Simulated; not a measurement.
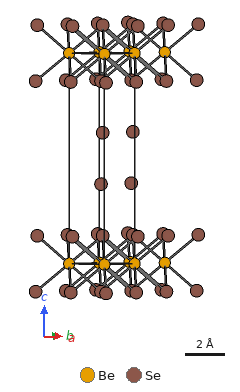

Crystalline BeSe4 (a generated structure, set up in P-3m1) (coarse preliminary run), before the relaxation. Style: ball-and-stick. Shown: the cell of the calculation, repeated 1 × 2 × 1 with one cell outlined, from a free direction.

All numbers below come from an electronic-structure code, DFT PBE, scalar-relativistic, plane waves, PAW.

Input file:
```yaml
crystal:
  lattice:
    - [3.38169975, 0.0, 0.0]
    - [-1.69084987, 2.92863789, 0.0]
    - [0.0, 0.0, 10.87379258]
  atoms:
    - { symbol: Be, position: [0.0, 0.0, 0.0] }
    - { symbol: Se, position: [0.33333333, 0.66666667, 0.86585528] }
    - { symbol: Se, position: [0.33333333, 0.66666667, 0.37679535] }
    - { symbol: Se, position: [0.66666667, 0.33333333, 0.13414472] }
    - { symbol: Se, position: [0.66666667, 0.33333333, 0.62320465] }
basis:
  ecutwfc: 420
kpoints:
  mp_grid: { grid: [6, 6, 2] }
hamiltonian:
  xc: pbe
scf:
  occupations: { method: gaussian, width: 0.1 }
  lower_state_search: "off"
output:
  forces: true
  stress: true
  eigenvalues: true
relax:
  adjacent_minimum: "off"
  f_tol: 0.04
  max_steps: 70
  cell: { stress_tol: 0.4 }
```

Command:
```bash
dft run input.yaml --threads 1 --pin off --max-ram 2560MiB --backend cpu --events-out ev --progress --plain --runs-dir out
```

### Predict the outcome.

The largest moves relative to the cell, 0.17 Å, are those of Se3 and Se5. Se3 goes along +c. Be stays in place. The volume changes by −10.6 %, with a = b 3.382 → 3.596 Å (+6.3 %), c 10.874 → 8.600 Å (−20.9 %). Near-neighbour distances that change, for instance: Se3–Se5 3.315 → 2.739 Å, Be1–Se2 2.437 → 2.426 Å. New near contacts form, among them: Se3–Se5 (3.32 → 2.74 Å). Among the angles between lasting bonds that change: Be1–Se4–Be1 87.9° → 95.7°, Se2–Be1–Se2 87.9° → 95.7°, Se2–Be1–Se4 92.1° → 84.3°. The space group stays P-3m1 (No. 164). The energy falls by 307 meV per atom in 9 accepted moves (11 points after the start). Largest force component: 0.61 eV/Å at the start, 0.017 eV/Å at the end. The pressure goes from −6.43 to 0.01 GPa. The line search rejected the trial step at point 3 of the run, counted from 0. The SCF was repeated once at an unchanged geometry on a basis and grid sized afresh for the cell, which shifted the energy by 0.1 meV per atom at most.

Final geometry:

```xyz
5
Lattice="3.5961 0.0000 0.0000 -1.7980 3.1143 0.0000 0.0000 0.0000 8.5998" Properties=species:S:1:pos:R:3 pbc="T T T"
Be    0.0000    0.0000    8.5998
Se    0.0000    2.0762    7.3455
Se    0.0000    2.0762    3.4069
Se    1.7980    1.0381    1.2543
Se    1.7980    1.0381    5.1929
```

After the run, drawn alike:

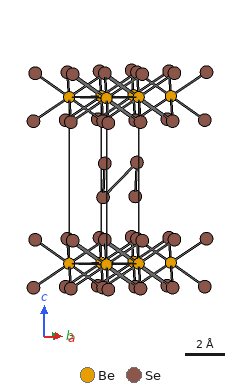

Limits of the set-up: without a dispersion correction the spacing of layers or molecules that only dispersion holds together is unreliable.

Run time: the PBE cell relaxation behind this (5 atoms in its input) took 78 s (wall time) on one thread of Arm Neoverse N1, with a peak memory of 0.38 GiB. The host was shared with other jobs. The program was a development build.
